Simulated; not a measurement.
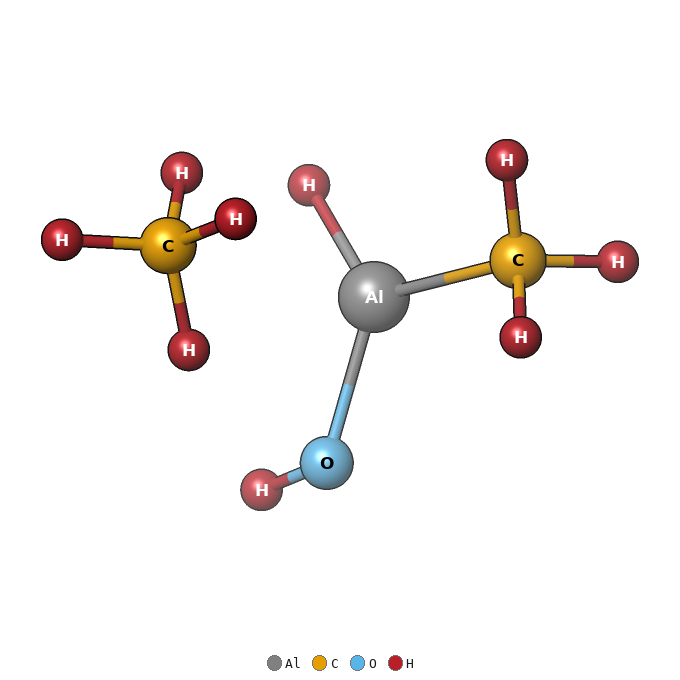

Depth is shown by fading: the farther an atom, the more it takes the colour of the background. Computed geometry: PBE0-D4/def2-TZVP optimisation.

**Which symmetry elements does this geometry have?**

It has no symmetry element but the identity, so the point group is C1. The group has 1 operation. The geometry is chiral, and symmetry allows a dipole moment.

The PBE0-D4/def2-TZVP run behind this (13 atoms in its input) took 51 s of wall time on 3 threads of Intel Xeon at 2.3 GHz. The host was shared, so the time is rough. The program was a development build.
